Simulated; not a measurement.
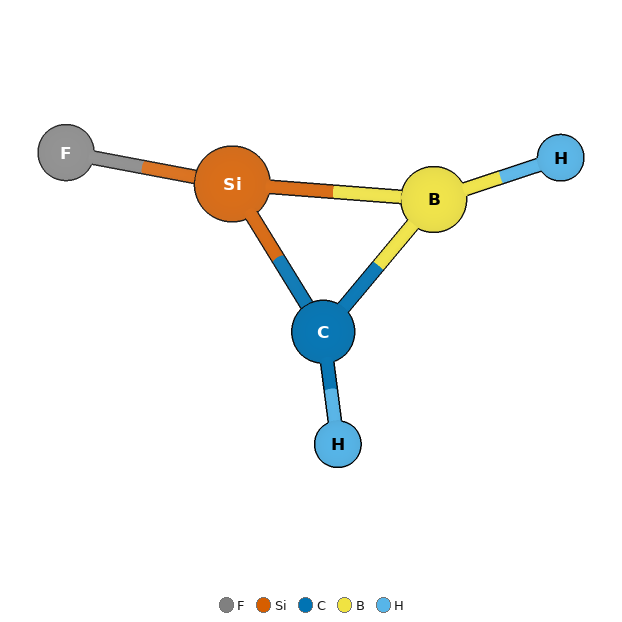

Computed geometry: PBE0-D4/def2-TZVP optimisation. No frequency run is at hand to confirm it as a minimum. Level of theory: RKS PBE0-D4/def2-TZVPP.

What is the HOMO energy (Kohn–Sham orbital)?

Answer. −7.53 eV.

What is the LUMO energy (Kohn–Sham orbital)?

Answer. −1.65 eV.

Time and hardware: the PBE0-D4/def2-TZVPP run behind this (6 atoms in its input) took 1.6 s (wall time) on 2 threads of Arm Neoverse V2. The host was shared, so the time is rough. The program was a development build.
